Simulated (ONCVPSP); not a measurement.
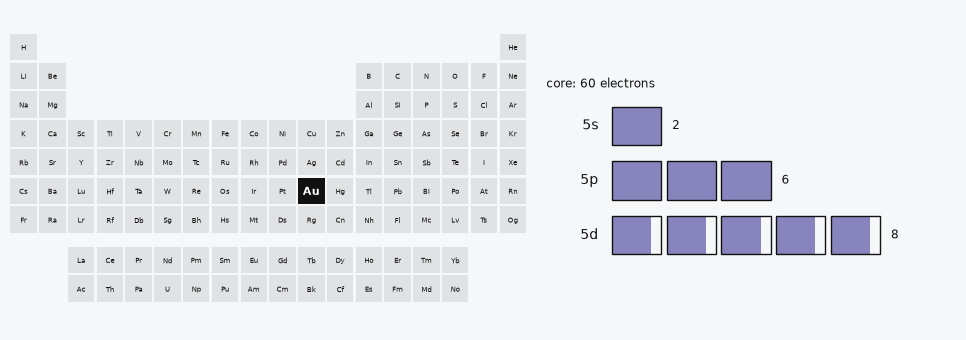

**Figure 1.** Left, the place of gold in the periodic table; right, the valence shells of the reference configuration: a box for each of the 2l + 1 orbitals, shaded by the share of the shell that is filled, with the electron count at the right.

**Pseudopotential generation for Au**

Gold (Au, Z = 79), core [Kr] 4d10 4f14, reference valence 5s2 5p6 5d8 (an ion of charge +3), valence charge 19. Level asked for: ONCV potential, PBE, scalar-relativistic, made with ONCVPSP 4.0.1.

### Input
```
# ATOM AND REFERENCE CONFIGURATION
# atsym  z   nc   nv     iexc    psfile
  Au 79.00   10    3        4      upf
#
#   n    l    f
    1    0    2.00
    2    0    2.00
    2    1    6.00
    3    0    2.00
    3    1    6.00
    3    2   10.00
    4    0    2.00
    4    1    6.00
    4    2   10.00
    4    3   14.00
    5    0    2.00
    5    1    6.00
    5    2    8.00
#
# PSEUDOPOTENTIAL AND OPTIMIZATION
# lmax
    2
#
#   l,   rc,      ep,       ncon, nbas, qcut
    0    1.15    0.00    4    7   10.50
    1    1.10    0.00    5   10    7.90
    2    1.60    0.00    3    8   10.10
#
# LOCAL POTENTIAL
# lloc, lpopt,  rc(5),   dvloc0
    4    3    1.05    0.00
#
# VANDERBILT-KLEINMAN-BYLANDER PROJECTORs
# l, nproj, debl
    0    2    1.60
    1    2    3.90
    2    2    0.60
#
# MODEL CORE CHARGE
# icmod, fcfact, rcfact
    3    4.50    1.25
#
# LOG DERIVATIVE ANALYSIS
# epsh1, epsh2, depsh
   -7.00    5.00    0.04
#
# OUTPUT GRID
# rlmax, drl
    6.00    0.01
#
# TEST CONFIGURATIONS
# ncnf
    4
# nvcnf
#   n    l    f
    4
    5    0    2.00
    5    1    6.00
    5    2   10.00
    6    0    1.00
#
    3
    5    0    2.00
    5    1    6.00
    5    2   10.00
#
    3
    5    0    2.00
    5    1    6.00
    5    2    9.00
#
    4
    5    0    2.00
    5    1    6.00
    5    2   10.00
    6    1    1.00
#
```

Hardware: 1 CPU thread, shared host.

Command:
```bash
oncvpsp.x < Au.dat > Au.out
```

### Output (extracts)
```
ONCVPSP  (Optimized Norm-Conservinng Vanderbilt PSeudopotential)
scalar-relativistic version 4.0.1

#   n    l    f        energy (Ha)
    1    0    2.00    -2.9702770E+03
    2    0    2.00    -5.2517380E+02
    2    1    6.00    -4.5411922E+02
    3    0    2.00    -1.2498366E+02
    3    1    6.00    -1.0437852E+02
    3    2   10.00    -8.2392472E+01
    4    0    2.00    -2.8181947E+01
    4    1    6.00    -2.1426871E+01
    4    2   10.00    -1.3323102E+01
    4    3   14.00    -4.3267358E+00
    5    0    2.00    -5.3159918E+00
    5    1    6.00    -3.5161866E+00
    5    2    8.00    -1.4930647E+00

Reference configufation results
  iterations    21
  all-electron total energy (Ha)   -1.90095003D+04

Begin loop to  construct optimized pseudo wave functions
and semi-local pseudopoentials for all angular momenta

WARNING wellstate: negative energy specified for n= 6 l=  0
WARNING scattering state with energy  0.25000000
WARNING will be used for the first projector

   Wellstate for l =  0  n =  8
     eigenvalue =   0.2500
     asymptotic potential =   0.7500
     half-point radius =  4.8705

Calculating optimized projector #   1

 for l=   0

    Fraction of norm inside rc  0.794630
    Optimizing pswf for qcut=  10.49 a_B^-1,  ecut=  55.01 Ha
    Residual kinetic energy error=  6.61D-06 Ha
 ERROR pspot:  first pseudo wave function has node,          program will stop
 ERROR pspot: try changing psp parameters for this l
```

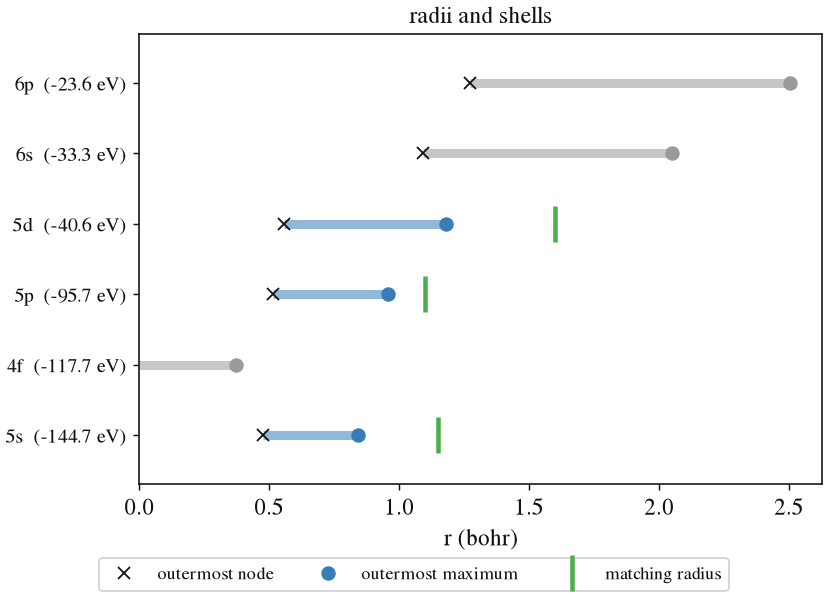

**Figure 2.** Outer shells of the all-electron reference atom: each bar runs from the outermost node (or the nucleus) to the outermost maximum of u(r); the tick is the radius chosen for the pseudo-wave. Shells without a tick have no pseudo-wave of their own. Levels, nodes and maxima are from ld1.x, scalar-relativistic.

- Radii against the shells: 5s: 1.15 bohr, outside the maximum; 5p: 1.10 bohr, outside the maximum; 5d: 1.60 bohr, outside the maximum.

### What the run reported

| quantity | value |
| --- | --- |
| outcome | ended with an error |

### Diagnosis

The generator stopped with the message “ERROR pspot: first pseudo wave function has node, program will stop”. In words: the optimised pseudo-wave of the first projector has a node, so the radial equation cannot be inverted for a potential. It was at work on the s channel when it stopped.

The ONCVPSP run behind this lasted 0.26 s of wall time on one thread (processor not recorded).
